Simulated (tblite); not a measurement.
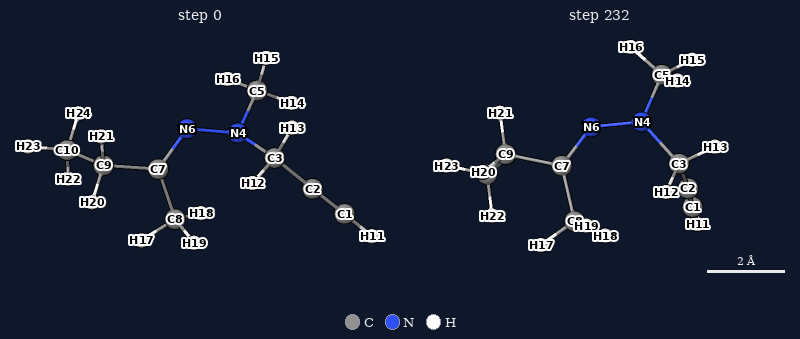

The structure of C8H14N2 before (left) and after (right) a relaxation, at one scale.

A ball-and-stick model, seen face on.

Theory: GFN2-xTB geometry optimisation, gas phase in tblite. 

> Summarise the run.

The energy falls by 0.478 eV in 232 geometry steps. The largest move after the best rigid fit is that of H11, 2.60 Å. By element the largest moves are H 2.60 Å, C 1.88 Å, N 0.69 Å. Some distances before and after: N4–N6 1.379 → 1.334 Å, N6–C7 1.297 → 1.267 Å, C3–N4 1.485 → 1.460 Å, C2–C3 1.468 → 1.454 Å. Among the angles between lasting bonds that change: N4–N6–C7 117.1° → 131.1°, C3–N4–N6 117.5° → 126.2°, N6–C7–C8 124.9° → 130.0°. Cost: 2.3 s on 1 thread of Arm Neoverse V1, with other jobs on the host.
